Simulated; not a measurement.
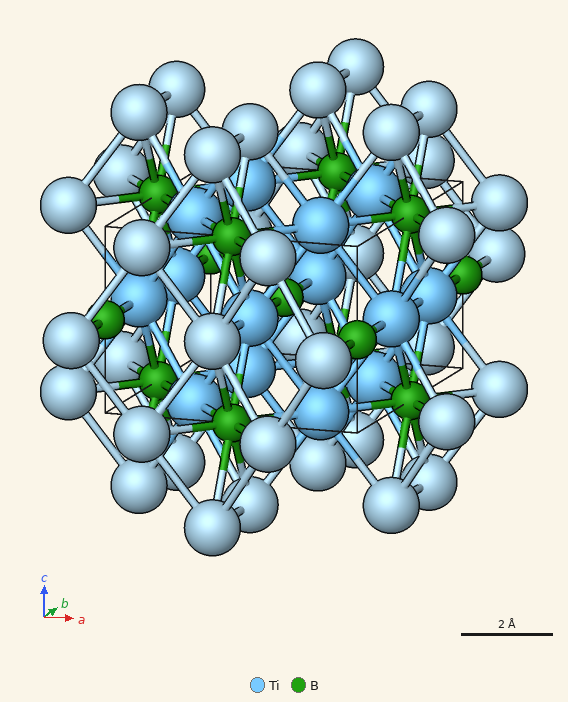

The structure as given in the input (ball-and-stick view of the cell 2 times as large as that of the calculation, set on its symmetry axes, seen slightly off an axis; neighbours outside the cell are drawn fainter). An atom can appear more than once, as a periodic image. Near neighbours in the periodic cell (some may lie outside the picture): Ti has 2 B at 2.28 Å and 4 Ti at 2.63 Å; Ti has 3 B at 2.22 to 2.45 Å and 5 Ti at 2.47 to 2.63 Å; B has 2 Ti at 2.22 Å; B has 8 Ti at 2.28 to 2.45 Å.

Single-point calculation, with input and output: Ti₂B

System: Ti₂B (Cmmm, 6 atoms in the cell).
Method: DFT, PBE, plane waves, PAW.

The structure was made by a generator, so it may or may not be a known phase.

## Input
```yaml
crystal:
  lattice:
    - [2.9691641545, -3.4583537762, 0.0]
    - [2.9691641545, 3.4583537762, 0.0]
    - [0.0, 0.0, 4.2366384638]
  atomss:
    - { symbol: Ti, position: [0.0, 0.5, 0.0] }
    - { symbol: Ti, position: [0.5, 0.0, 0.0] }
    - { symbol: Ti, position: [0.6783952484, 0.3216047516, 0.5] }
    - { symbol: Ti, position: [0.3216047516, 0.6783952484, 0.5] }
    - { symbol: B, position: [0.0, 0.0, 0.5] }
    - { symbol: B, position: [0.5, 0.5, 0.0] }
basis:
  ecutwfc: 420
kpoints:
  mp_grid: { grid: [8, 8, 10] }
hamiltonian:
  xc: pbe
scf:
  occupations: { method: gaussian, width: 0.1 }
  max_iter: 80
output:
  forces: true
  eigenvalues: true
  stress: true
```

Machine: 1 thread of Arm Neoverse V2, 24 GiB of memory available, shared host.

Launch command:
```bash
dft run input.yaml --threads 1 --pin off --max-ram 2560MiB --backend cpu --events-out ev --progress --plain --runs-dir out
```

## Output
```
Error: YAML parse error: error: line 6 column 3: unknown field `atomss`, expected one of checkpoint, saddle_side, structure_sha256, lattice, periodic, space_group, setting, atoms, reduce_to_primitive, conventional_axes, supercell, defects, symmetry, host
 --> <input>:6:3
  |
4 |     - [2.9691641545, 3.4583537762, 0.0]
5 |     - [0.0, 0.0, 4.2366384638]
6 |   atomss:
  |   ^ unknown field `atomss`, expected one of checkpoint, saddle_side, structure_sha256, lattice, periodic, space_group, setting, atoms, reduce_to_primitive, conventional_axes, supercell, defects, symmetry, host
7 |     - { symbol: Ti, position: [0.0, 0.5, 0.0] }
8 |     - { symbol: Ti, position: [0.5, 0.0, 0.0] }
  |
```

## Outcome

- outcome: refused by the program
- space group (tolerance 0.01 Å): Cmmm (65)

This input holds a deliberate fault: a misspelt key (`crystal.atoms`). The program refused the input: “YAML parse error: error: line 6 column 3: unknown field `atomss`, expected one of checkpoint, saddle_side, structure_sha256, lattice, periodic, space_group, setting, atoms, reduce_to_primitive, conventional_axes, supercell, defects, symmetry, host --> <input>:6:3 | 4 | - [2.9691641545, 3.4583537762, 0.0] 5 | - [0.0, …”

Timing: the run behind this (6 atoms in its input) lasted 0.02 s of wall time on one thread of Arm Neoverse V2. The machine was shared, and the program was a development build.
